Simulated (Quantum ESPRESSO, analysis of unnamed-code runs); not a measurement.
**Vibrations at V_B-H1 in BP (F-43m) from displaced atoms (Quantum ESPRESSO)**

Aim: the highest vibrational modes at V_B-H1 in BP (F-43m), charge −2, from forces under small displacements. Model: a cell of 64 host atoms with 1 B taken out and 1 H put in.

Method: Quantum ESPRESSO plane-wave DFT, PBE, GBRV 1.5 PBE potentials; relaxation and finite-displacement force constants of a defect supercell, in Quantum ESPRESSO 7.5.

### Step 1. Set-up

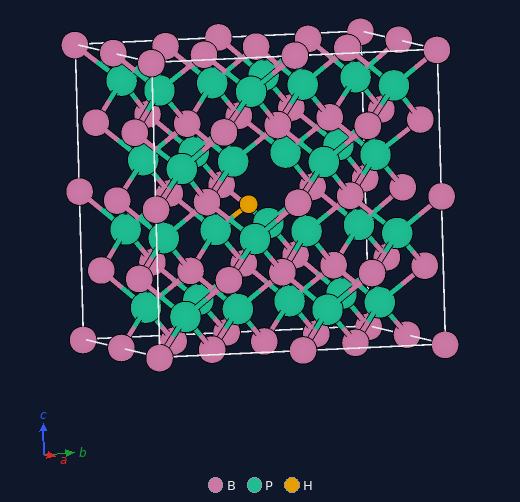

The starting structure, seen slightly off an axis (boron pink, phosphorus teal, hydrogen orange). Bonds to atoms that aren't drawn are left out. Some periodic images of atoms are drawn too.

The cell holds 64 atoms: 31 B, 32 P and 1 H. Its edges and angles: a = 9.093 Å, b = 9.093 Å, c = 9.093 Å, α = 90.0°, β = 90.0°, γ = 90.0°. It derives from BP. Nearest the centre at fractional (0.500, 0.500, 0.500): H64 at 0.52 Å, P53 at 1.96 Å, P31 at 1.97 Å, P8 at 1.97 Å, P46 at 1.97 Å, B28 at 3.20 Å, B12 at 3.21 Å, B59 at 3.21 Å. The cell carries charge −2.

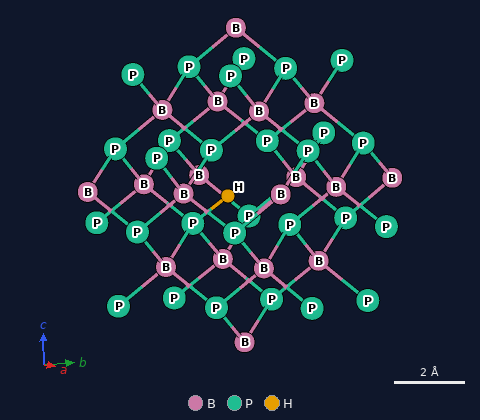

The atoms within 5 Å of the centre.

The host's cell was relaxed beforehand at this level; the supercell's shortest repeat is 9.1 Å, and it is sampled at the zone centre.

### Step 2. Relaxation

Harmonic modes want a structure without forces; the start is slightly displaced and has no symmetry.

Contents of pw.in:

```
&CONTROL
  calculation = 'relax'
  prefix = 'pwscf'
  outdir = './tmp'
  pseudo_dir = './pseudo'
  tprnfor = .true.
  disk_io = 'low'
  nstep = 90
  forc_conv_thr = 0.00047
  etot_conv_thr = 0.0001
/
&SYSTEM
  ibrav = 0
  nat = 64
  ntyp = 3
  ecutwfc = 45
  ecutrho = 360
  nbnd = 136
  occupations = 'smearing'
  smearing = 'fd'
  degauss = 0.00073499
  tot_charge = -2
  nosym = .true.
/
&ELECTRONS
  conv_thr = 6d-08
  electron_maxstep = 100
  mixing_beta = 0.5
/
&IONS
  ion_dynamics = 'bfgs'
/
ATOMIC_SPECIES
B     10.8100 b_pbe_v1.4.uspp.F.UPF
P     30.9738 p_pbe_v1.5.uspp.F.UPF
H      1.0080 h_pbe_v1.4.uspp.F.UPF
CELL_PARAMETERS bohr
  17.1841438698    0.0000000000    0.0000000000
   0.0000000000    0.0000000000  -17.1841438698
   0.0000000000   17.1841438698    0.0000000000
ATOMIC_POSITIONS bohr
B     -0.0349773130   -0.0524871335    0.0139128553
B      0.0394140862    4.2974241426   -4.2666645663
B      4.3051068071    4.2645521904   -0.0446620347
B      4.2747225032   -0.0428263712   -4.2849535004
P      2.1300117446    6.4245263974   -2.1571029755
P      2.1376798996    2.1277646507   -6.4025556155
P      6.4359979780    2.1344911976   -2.1039029631
P      6.4608046448    6.4657272474   -6.4149060078
B      0.0112275902    8.5978308820   -0.0120943831
B     -0.0408705515   12.9093113110   -4.2363746465
B      4.2818953950   12.8808310120    0.0341137338
B      4.3231241423    8.5663338625   -4.2864020544
P      2.1836018264   15.1017478218   -2.1443140218
P      2.1649890669   10.7276463930   -6.3669514384
P      6.4417340916   10.7276349155   -2.1778981333
P      6.4276688319   15.0234084187   -6.4549429884
B      0.0156387973    0.0107391133   -8.6129488455
B      0.0554854081    4.3323066102  -12.8740203830
B      4.2714618169    4.2897403277   -8.6331915706
B      4.2382415282   -0.0093861622  -12.8778059291
P      2.1038420624    6.4072277489  -10.7507460567
P      2.1801016185    2.1007357520  -15.0042041578
P      6.4477038182    2.1278780927  -10.7386263867
P      6.4628509283    6.3798751855  -15.0357152272
B     -0.0205590013    8.6105853457   -8.5702858080
B      0.0359769965   12.9118784745  -12.8733848655
B      4.3152292841   12.8978102998   -8.5666295172
B      4.3180562197    8.5669462783  -12.8824029512
P      2.1100548389   15.0104272291  -10.7080158692
P      2.1297251533   10.7581998004  -15.0832871216
P      6.4961708752   10.7865319945  -10.7335454056
P      6.4853746108   14.9827507700  -15.0707706297
B      8.5954706348    0.0133539515    0.0159353420
B      8.5804543363    4.3092332370   -4.2705028326
B     12.8953887674    4.2995370329   -0.0245291475
B     12.8812106752   -0.0129624941   -4.2964898900
P     10.7577202347    6.4520379116   -2.1386459421
P     10.7719030398    2.1212748413   -6.4707513408
P     15.0067703365    2.1168838193   -2.1776703572
P     15.0487168349    6.4651322465   -6.4758902680
B      8.5759605853    8.6032786772    0.0204955087
B      8.5956884470   12.8923523956   -4.3105620308
B     12.8713384162   12.8155063849   -0.0087295422
B     12.8618882099    8.5856903063   -4.2369003083
P     10.7510488735   15.0568671784   -2.1281410098
P     10.7465939104   10.7248803790   -6.4380763074
P     15.0142008085   10.7387284503   -2.2061510132
P     15.0238259442   15.0480666388   -6.4953856294
B      8.5347544920    0.0009137711   -8.5949460114
B      8.5563369640    4.2588440660  -12.8866893903
B     12.9022971384    4.3027831408   -8.6388695708
B     12.9288008252   -0.0021453111  -12.9093616324
P     10.7496103277    6.4729638234  -10.7359480979
P     10.7461818360    2.1277909943  -15.0168650396
P     15.0014357733    2.1523755143  -10.7336807170
P     15.0186201037    6.4272931032  -15.0448975742
B      8.5439272841   12.8696732472  -12.8998809330
B     12.9125663747   12.8830867530   -8.6057897075
B     12.9272027215    8.5724249977  -12.8359054382
P     10.7244962415   15.0044295151  -10.7544313541
P     10.7424292288   10.7293351702  -15.0088749051
P     15.0205574292   10.7591976546  -10.7512287707
P     15.0388617043   15.0312226390  -15.0866496187
H      8.0528494883    7.9945223777   -8.0127658176
K_POINTS gamma
```

Launch:

```sh
OMP_NUM_THREADS=1 mpirun -n 4 pw.x -in pw.in > pw.out
```

The log of the run:

```text
[shortened: banners, details of potentials and solvers, and blank lines are left out]
     gamma-point specific algorithms are used
     bravais-lattice index     =            0
     lattice parameter (alat)  =      17.1841  a.u.
     unit-cell volume          =    5074.3883 (a.u.)^3
     number of atoms/cell      =           64
     number of atomic types    =            3
     number of electrons       =       256.00
     number of Kohn-Sham states=          136
     kinetic-energy cutoff     =      45.0000  Ry
     charge density cutoff     =     360.0000  Ry
     scf convergence threshold =      6.0E-08
     mixing beta               =       0.5000
     number of iterations used =            8  plain     mixing
     energy convergence thresh.=      1.0E-04
     force convergence thresh. =      4.7E-04
     Exchange-correlation=  SLA  PW   PBX  PBC
                           (   1   4   3   4   0   0   0)
     nstep                     =           90
     crystal axes: (cart. coord. in units of alat)
               a(1) = (   1.000000   0.000000   0.000000 )
               a(2) = (   0.000000   0.000000  -1.000000 )
               a(3) = (   0.000000   1.000000   0.000000 )
     PseudoPot. # 1 for B  read from file:
     b_pbe_v1.4.uspp.F.UPF
     Pseudo is Ultrasoft + core correction, Zval =  3.0
     PseudoPot. # 2 for P  read from file:
     p_pbe_v1.5.uspp.F.UPF
     Pseudo is Ultrasoft + core correction, Zval =  5.0
[...]
PseudoPot. # 3 for H  read from file:
     h_pbe_v1.4.uspp.F.UPF
     Pseudo is Ultrasoft, Zval =  1.0
     atomic species   valence    mass     pseudopotential
     B                 3.00    10.81000     B ( 1.00)
     P                 5.00    30.97380     P ( 1.00)
     H                 1.00     1.00800     H ( 1.00)
     No symmetry found
     site n.     atom                  positions (alat units)
         1        B      tau(   1) = (  -0.0020354  -0.0030544   0.0008096  )
         2        B      tau(   2) = (   0.0022936   0.2500808  -0.2482908  )
         3        B      tau(   3) = (   0.2505279   0.2481679  -0.0025990  )
         4        B      tau(   4) = (   0.2487597  -0.0024922  -0.2493551  )
[...]
number of k points=     1  Fermi-Dirac smearing, width (Ry)=  0.0007
                       cart. coord. in units 2pi/alat
        k(    1) = (   0.0000000   0.0000000   0.0000000), wk =   2.0000000
     Dense  grid:   292458 G-vectors     FFT dimensions: ( 108, 108, 108)
     Smooth grid:   103387 G-vectors     FFT dimensions: (  75,  75,  75)
     starting charge     253.9861, renormalised to     256.0000
     Self-consistent Calculation
     iteration #  1     ecut=    45.00 Ry     beta= 0.50
     total energy              =    -695.16071859 Ry
     estimated scf accuracy    <       4.66421815 Ry
     iteration #  2     ecut=    45.00 Ry     beta= 0.50
     total energy              =    -695.57527911 Ry
     estimated scf accuracy    <       0.54914192 Ry
     iteration #  3     ecut=    45.00 Ry     beta= 0.50
     total energy              =    -695.63565298 Ry
     estimated scf accuracy    <       0.50752499 Ry
[...]
estimated scf accuracy    <       0.00000191 Ry
[... 107 further cycles ...]
     iteration #  5     ecut=    45.00 Ry     beta= 0.50
     total energy              =    -695.76134657 Ry
     estimated scf accuracy    <       0.00000001 Ry
     iteration #  6     ecut=    45.00 Ry     beta= 0.50
     total energy              =    -695.76134657 Ry
     estimated scf accuracy    <          3.4E-09 Ry
     iteration #  7     ecut=    45.00 Ry     beta= 0.50
     End of self-consistent calculation
          k = 0.0000 0.0000 0.0000 ( 12863 PWs)   bands (ev):
    -6.3979  -5.0155  -4.9868  -4.9868  -4.8906  -4.8904  -4.7242  -3.7297
    -3.6704  -3.6697  -3.6359  -3.6355  -3.6226  -3.5941  -3.5682  -3.5671
    -3.4834  -3.4822  -3.3535  -3.1339  -2.9423  -2.9412  -2.4604  -1.6118
    -1.6113  -1.5662  -1.3382  -1.3295  -1.3290  -1.2148  -0.8497  -0.8493
[...]
the Fermi energy is    10.1444 ev
!    total energy              =    -695.76134657 Ry
     estimated scf accuracy    <          5.7E-10 Ry
     smearing contrib. (-TS)   =      -0.00000000 Ry
     internal energy E=F+TS    =    -695.76134657 Ry
     The total energy is F=E-TS. E is the sum of the following terms:
     one-electron contribution =     209.64155615 Ry
     hartree contribution      =      43.07064416 Ry
     xc contribution           =    -287.26167331 Ry
     ewald contribution        =    -661.21187357 Ry
     convergence has been achieved in   7 iterations
     Forces acting on atoms (cartesian axes, Ry/au):
     atom    1 type  1   force =    -0.00012335    0.00002587   -0.00018857
     atom    2 type  1   force =    -0.00039895    0.00023810    0.00004609
     atom    3 type  1   force =     0.00008967    0.00014094    0.00028433
     atom    4 type  1   force =     0.00016463   -0.00035710   -0.00017494
[...]
Total force =     0.002237     Total SCF correction =     0.000054
     Energy error            =      1.1E-05 Ry
     Gradient error          =      5.4E-04 Ry/Bohr
     number of scf cycles    =  14
     number of bfgs steps    =  13
     energy             old  =    -695.7613353339 Ry
     energy             new  =    -695.7613465703 Ry
     CASE: energy            _new < energy            _old
     new trust radius        =       0.0027166902 bohr
     new conv_thr            =       0.0000000006 Ry
ATOMIC_POSITIONS (bohr)
B               -0.0024953670       -0.0085494719        0.0033431686
B               -0.0041874864        4.2976872781       -4.3029088330
B                4.3028229507        4.2984810171        0.0063318015
B                4.3029098125       -0.0128558170       -4.3021701825
[...]
Self-consistent Calculation
     iteration #  1     ecut=    45.00 Ry     beta= 0.50
     total energy              =    -695.76135298 Ry
     estimated scf accuracy    <       0.00000313 Ry
     iteration #  2     ecut=    45.00 Ry     beta= 0.50
     total energy              =    -695.76135326 Ry
     estimated scf accuracy    <       0.00000109 Ry
     iteration #  3     ecut=    45.00 Ry     beta= 0.50
     total energy              =    -695.76135349 Ry
     estimated scf accuracy    <       0.00000047 Ry
[...]
estimated scf accuracy    <       0.00000003 Ry
     iteration #  5     ecut=    45.00 Ry     beta= 0.50
     total energy              =    -695.76135360 Ry
     estimated scf accuracy    <          8.4E-09 Ry
     iteration #  6     ecut=    45.00 Ry     beta= 0.50
     total energy              =    -695.76135360 Ry
     estimated scf accuracy    <          2.6E-09 Ry
     iteration #  7     ecut=    45.00 Ry     beta= 0.50
     End of self-consistent calculation
          k = 0.0000 0.0000 0.0000 ( 12863 PWs)   bands (ev):
    -6.3976  -5.0151  -4.9868  -4.9864  -4.8907  -4.8904  -4.7238  -3.7296
    -3.6698  -3.6698  -3.6356  -3.6352  -3.6227  -3.5939  -3.5681  -3.5672
    -3.4833  -3.4820  -3.3528  -3.1338  -2.9423  -2.9416  -2.4609  -1.6112
    -1.6109  -1.5659  -1.3384  -1.3293  -1.3288  -1.2150  -0.8498  -0.8494
[...]
the Fermi energy is    10.1448 ev
!    total energy              =    -695.76135360 Ry
     estimated scf accuracy    <          3.3E-10 Ry
     smearing contrib. (-TS)   =      -0.00000000 Ry
     internal energy E=F+TS    =    -695.76135360 Ry
     The total energy is F=E-TS. E is the sum of the following terms:
     one-electron contribution =     209.65889082 Ry
     hartree contribution      =      43.06264339 Ry
     xc contribution           =    -287.26127144 Ry
     ewald contribution        =    -661.22161637 Ry
     convergence has been achieved in   7 iterations
     Forces acting on atoms (cartesian axes, Ry/au):
     atom    1 type  1   force =    -0.00002040    0.00007293   -0.00007095
     atom    2 type  1   force =    -0.00015633    0.00015461    0.00001532
     atom    3 type  1   force =    -0.00000955    0.00010405    0.00011746
     atom    4 type  1   force =     0.00011898   -0.00017162   -0.00016094
[...]
Total force =     0.001566     Total SCF correction =     0.000043
     Energy error            =      7.0E-06 Ry
     Gradient error          =      3.7E-04 Ry/Bohr
     bfgs converged in  15 scf cycles and  14 bfgs steps
     (criteria: energy <  1.0E-04 Ry, force <  4.7E-04 Ry/Bohr)
     End of BFGS Geometry Optimization
     Final energy             =    -695.7613535997 Ry
Begin final coordinates
ATOMIC_POSITIONS (bohr)
B               -0.0024953670       -0.0085494719        0.0033431686
B               -0.0041874864        4.2976872781       -4.3029088330
B                4.3028229507        4.2984810171        0.0063318015
B                4.3029098125       -0.0128558170       -4.3021701825
[...]
End final coordinates
   JOB DONE.
```

The job ended after 7.2 min (4 MPI ranks of Arm Neoverse V1, shared host; peak memory 1.7 GiB; 29 min of CPU time).

Relaxation path:

```csv
step,energy less that of the first step (eV)
0,0.0000
1,-0.4153
2,-0.5379
3,-0.5689
4,-0.5931
5,-0.6146
6,-0.6220
7,-0.6251
8,-0.6276
9,-0.6285
10,-0.6290
11,-0.6293
12,-0.6296
13,-0.6297
14,-0.6298
```

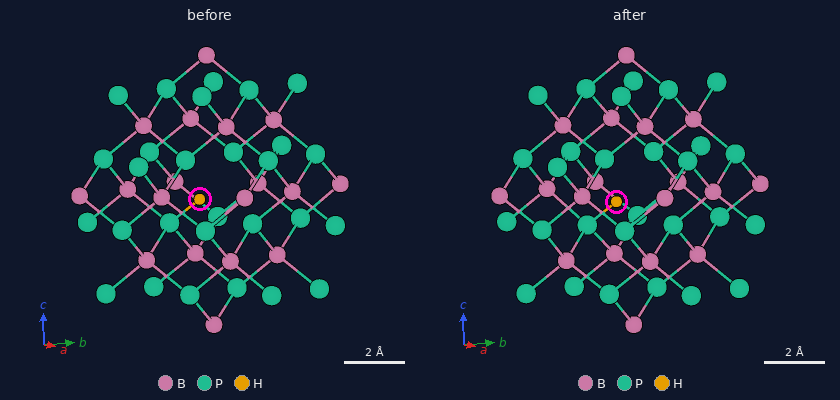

Before and after: the atoms that start within 5 Å of the centre. H64, which moves most, is ringed if it is among them.

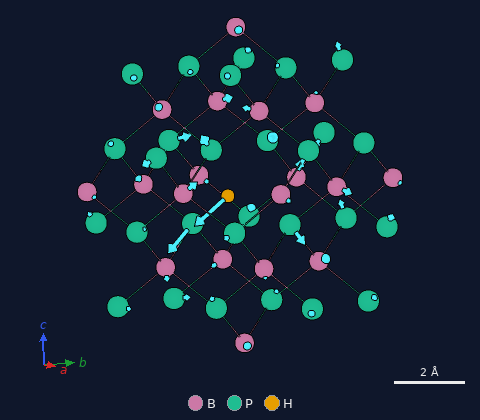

Displacements in the relaxation near the centre, exaggerated; the longest in the cell stands for 0.15 Å.

The atoms that moved most (Å):

```csv
atom,dx,dy,dz,length
H64,-0.082,-0.090,0.082,0.147
P8,-0.073,-0.082,0.051,0.121
P31,-0.063,0.005,-0.036,0.073
P53,0.022,-0.046,-0.029,0.059
P46,0.027,0.036,0.029,0.054
P14,-0.002,0.009,-0.051,0.052
B50,0.045,0.011,-0.013,0.048
P13,-0.018,-0.042,-0.003,0.045
```

From the first step to the last the energy fell by 0.630 eV, and the largest move was 0.15 Å (H64).

### Step 3. Displaced atoms

Forces at +u and −u give one row of force constants by a central difference; the threshold is tighter, since small differences of forces are read.

5 atoms, the light atom and those nearest to it (P8, P31, P46, P53 and H64) are moved by ±0.015 Å along x, y and z, one at a time: 30 runs. The first:

Contents of pw.in:

```
&CONTROL
  calculation = 'scf'
  prefix = 'pwscf'
  outdir = './tmp'
  pseudo_dir = './pseudo'
  tprnfor = .true.
  disk_io = 'low'
/
&SYSTEM
  ibrav = 0
  nat = 64
  ntyp = 3
  ecutwfc = 45
  ecutrho = 360
  nbnd = 136
  occupations = 'smearing'
  smearing = 'fd'
  degauss = 0.00073499
  tot_charge = -2
  nosym = .true.
/
&ELECTRONS
  conv_thr = 1d-09
  electron_maxstep = 100
  mixing_beta = 0.5
  startingpot = 'file'
  startingwfc = 'file'
/
ATOMIC_SPECIES
B     10.8100 b_pbe_v1.4.uspp.F.UPF
P     30.9738 p_pbe_v1.5.uspp.F.UPF
H      1.0080 h_pbe_v1.4.uspp.F.UPF
CELL_PARAMETERS bohr
  17.1841438698    0.0000000000    0.0000000000
   0.0000000000    0.0000000000  -17.1841438698
   0.0000000000   17.1841438698    0.0000000000
ATOMIC_POSITIONS bohr
B     -0.0024953670   -0.0085494719    0.0033431686
B     -0.0041874864    4.2976872781   -4.3029088330
[... 5 atom lines left out ...]
P      6.3519913925    6.3103784468   -6.3182693542
[... 22 atom lines left out ...]
P      6.3766103980   10.7966424245  -10.8019064476
[... 14 atom lines left out ...]
P     10.7979643605   10.7922574228   -6.3828895830
[... 6 atom lines left out ...]
P     10.7907776263    6.3859074901  -10.7904259926
[... 3 atom lines left out ...]
B      8.5463649383   12.8987228005  -12.9039847632
[... 6 atom lines left out ...]
H      7.8976323019    7.8239485056   -7.8586454264
K_POINTS gamma
```

The log of the run:

```text
[shortened: banners, details of potentials and solvers, and blank lines are left out]
[banner, memory and clock lines left out]
     gamma-point specific algorithms are used
     bravais-lattice index     =            0
     lattice parameter (alat)  =      17.1841  a.u.
     unit-cell volume          =    5074.3883 (a.u.)^3
     number of atoms/cell      =           64
     number of atomic types    =            3
     number of electrons       =       256.00
     number of Kohn-Sham states=          136
     kinetic-energy cutoff     =      45.0000  Ry
     charge density cutoff     =     360.0000  Ry
     scf convergence threshold =      1.0E-09
     mixing beta               =       0.5000
     number of iterations used =            8  plain     mixing
     Exchange-correlation=  SLA  PW   PBX  PBC
                           (   1   4   3   4   0   0   0)
     crystal axes: (cart. coord. in units of alat)
               a(1) = (   1.000000   0.000000   0.000000 )
[...]
The initial density is read from file :
     ./tmp/pwscf.save/charge-density
     Self-consistent Calculation
     iteration #  1     ecut=    45.00 Ry     beta= 0.50
     total energy              =    -695.75909936 Ry
     estimated scf accuracy    <       0.00595145 Ry
     iteration #  2     ecut=    45.00 Ry     beta= 0.50
[...]
total energy              =    -695.76113753 Ry
     estimated scf accuracy    <          3.8E-09 Ry
     iteration # 11     ecut=    45.00 Ry     beta= 0.50
[...]
k = 0.0000 0.0000 0.0000 ( 12863 PWs)   bands (ev):
    -6.3970  -5.0131  -4.9862  -4.9859  -4.8907  -4.8898  -4.7247  -3.7279
[...]
the Fermi energy is    10.1437 ev
!    total energy              =    -695.76113753 Ry
     estimated scf accuracy    <          6.2E-10 Ry
[...]
convergence has been achieved in  11 iterations
     Forces acting on atoms (cartesian axes, Ry/au):
     atom    1 type  1   force =    -0.00006118    0.00011202   -0.00010999
[...]
Total force =     0.018012     Total SCF correction =     0.000065
```

It took 32 s on 4 MPI ranks; peak memory 1.5 GiB; 2.2 min of CPU time.

Force on H64 when it is itself moved (eV/Å):

```csv
move,Fx,Fy,Fz
−x,0.1017,0.0896,-0.0933
+x,-0.0950,-0.0886,0.0830
−y,0.0930,0.0954,-0.0949
+y,-0.0852,-0.0965,0.0853
−z,-0.0841,-0.0898,0.0925
+z,0.0922,0.0904,-0.1009
```

The 30 runs took 16 min together.

### Step 4. The modes

The force constants among the moved atoms are symmetrised, corrected on the diagonal by the sum over all atoms, weighted by the masses and diagonalised.

Frequencies (cm⁻¹): 106, 163, 267, 309, 332, 351, 400, 403, 405, 413, 414, 418, 496, 518, 2262.

The highest, neighbours within 1.3 cm⁻¹ together:

```csv
mode (cm⁻¹),modes,mostly on,share
2262,1,H64,0.97
518,1,P8,0.53
496,1,P8,0.70
418,1,3 P atoms,1.00
414,2,3 P atoms,1.00
404,2,3 P atoms,0.99
400,1,3 P atoms,1.00
351,1,P8,0.48
```

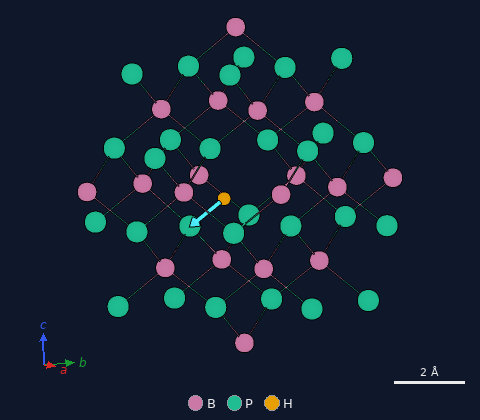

Displacements in the mode at 2262 cm⁻¹; arrows are exaggerated.

With one mass changed (modes that lie mostly on that atom and can be followed):

```csv
atom,new mass (u),mode (cm⁻¹),with the new mass (cm⁻¹),old over new
H64,2.014,2262,1626,1.390
```

### Step 5. Outcome

```
atoms displaced      : 5
highest modes        : 2262, 518, 496, 418 cm⁻¹
highest mode lies on : H64, share 0.97
```

In words: The highest mode lies at 2262 cm⁻¹, with a share of 0.97 on H64. In the relaxed cell the nearest neighbours of H64 are P8 at 1.41 Å, P53 at 2.31 Å and P46 at 2.33 Å. A mass of 2.01 u on H64 moves the 2262 cm⁻¹ mode to 1626 cm⁻¹, a ratio of 1.390 against 1.414 for the atom alone on a fixed wall. The host's spectrum isn't part of this session; modes inside it are discrete here only because the other atoms are held. The runs told in this session's steps took 24 min of wall time together, on 4 MPI ranks. Limits: harmonic modes at zero temperature, one cell at the zone centre, and PBE's own bond lengths, which move frequencies by a few per cent; hydrogen in a bridge or a short hydrogen bond is strongly anharmonic, and modes on the outer displaced atoms depend on the cut.

[Logs are printed without paths, hosts, clocks, repeated set-up lines and the standing remarks that a program may print on its own settings, such as how far it seeks lower states.]

[Hosts, paths, dates, database ids (printed as entryN), source tags and the programs' standing remarks are cut or masked in the printed files.]
